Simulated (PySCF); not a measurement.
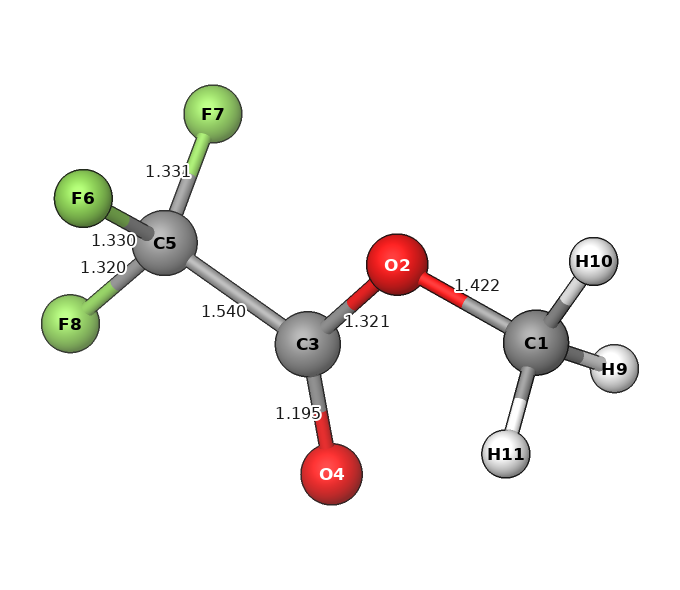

Bond lengths are marked in Å; every bond is drawn as one stick. The geometry was computed by an optimisation with PBE0-D3(BJ)/def2-SVP. No frequency run is at hand to confirm it as a minimum.

Which of the marked bonds are single, double, triple or aromatic?

C1–O2 single; O2–C3 single; C3–O4 double; C3–C5 single; C5–F6 single; C5–F7 single; C5–F8 single.

Write the SMILES.

COC(=O)C(F)(F)F

The PBE0-D3(BJ)/def2-SVP geometry optimisation behind this (11 atoms in its input) needed 42 s of wall time on one thread (processor not recorded).
